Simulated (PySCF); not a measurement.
## Run report: GeNH4O (charge −1), single-point calculation

- system: GeNH4O, charge −1
- method: M06-2X/def2-SVPD, RKS (PySCF 2.14.0)

The geometry is that of the parent species in another charge or spin state. The geometry comes from this level: PBE0-D4/def2-TZVP.

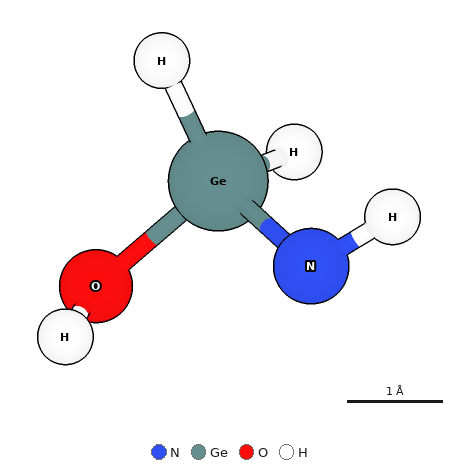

Figure 1. The structure as given in the input (ball-and-stick view, seen at a tilt). Sticks mark near contacts. Bond lengths as drawn: Ge–H 1.54 Å, Ge–N 1.86 Å, Ge–O 1.77 Å, H–N 1.03 Å and H–O 0.96 Å.

### Summary

```tsv
quantity	value
outcome	converged
total energy	−2208.987661 hartree
basis functions	113
HOMO	−0.80 eV
LUMO	4.85 eV
hardware	1 thread of Intel Xeon @ 2.70GHz, 189 GiB of memory available, shared host
wall time	39 s
peak memory	0.63 GiB
```

### Notes

Also noted for this run: dipole of an ion depends on the origin.

### Input (job.py)
```python
from pyscf import gto, dft

system = gto.M(
    atom='''
N       -1.180000      -0.629600      -0.704300
Ge       0.091800       0.357900       0.227300
O        1.488100      -0.708500       0.454200
H       -2.073700      -0.127300      -0.724700
H        0.468500       1.575300      -0.644200
H       -0.348300       0.758200       1.642900
H        1.614800      -1.294000      -0.296700
''',
    charge=-1,
    verbose=3,
    basis='def2-svpd',
    max_memory=1860,
)

myscf = dft.RKS(system)
myscf.xc = 'm06-2x'
myscf.conv_tol = 1e-10
myscf.grids.level = 5
myscf.kernel()
if not myscf.converged:
    myscf = myscf.newton().run(myscf.mo_coeff, myscf.mo_occ)

energy = myscf.e_tot
print('Final energy', energy)
```

Command:
```bash
OMP_NUM_THREADS=1 python job.py
```

### Output
```
converged SCF energy = -2208.98766112737
Final energy -2208.987661127368
```

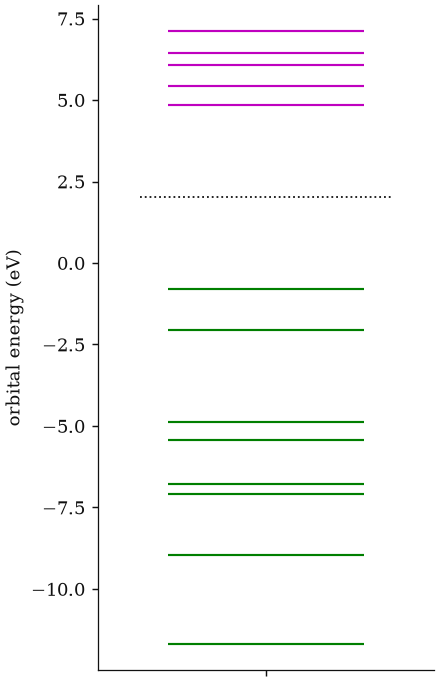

Figure 2. Orbital energies near the frontier; the dotted line parts filled from empty levels, and levels within 0.02 eV of each other stand side by side. Highest filled −0.80 eV, lowest empty 4.85 eV, 5.65 eV apart.
